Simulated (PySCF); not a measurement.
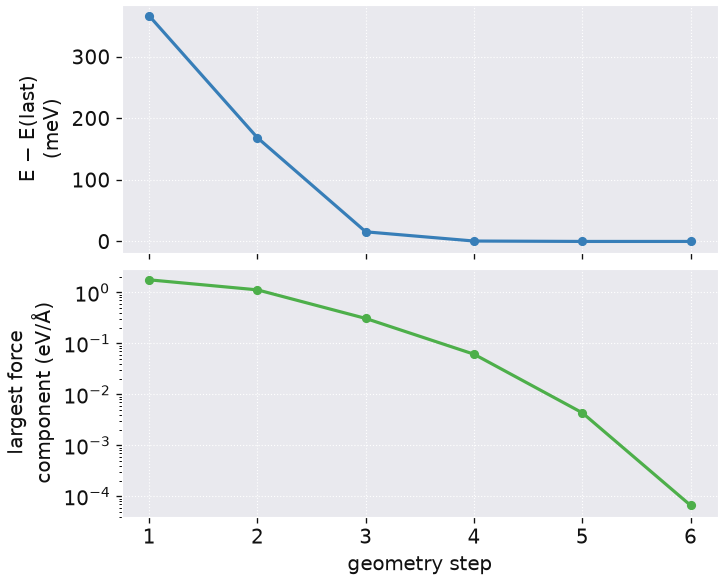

History of a geometry optimisation. The start has point group D∞h, which is kept. A held symmetry can leave a saddle point.

EuH2 molecule, multiplicity 8; UKS-based PBE0, Eu def2-TZVP with ECP28, H def2-TZVP; non-relativistic Hamiltonian with scalar-relativistic core potentials; density fitting (PySCF 2.14.0).

How did it end, and what did it gain?

Answer. The optimisation met its thresholds at geometry 6, counting the start as the first. The energy fell by about 370 meV from the first step to the last. The largest force component goes from about 1.8 eV/Å at the start to 7 × 10⁻⁵ eV/Å at the end.

Time and hardware: the PySCF run behind this (3 atoms in its input) took 13 s (wall time) on 4 threads (processor not recorded).
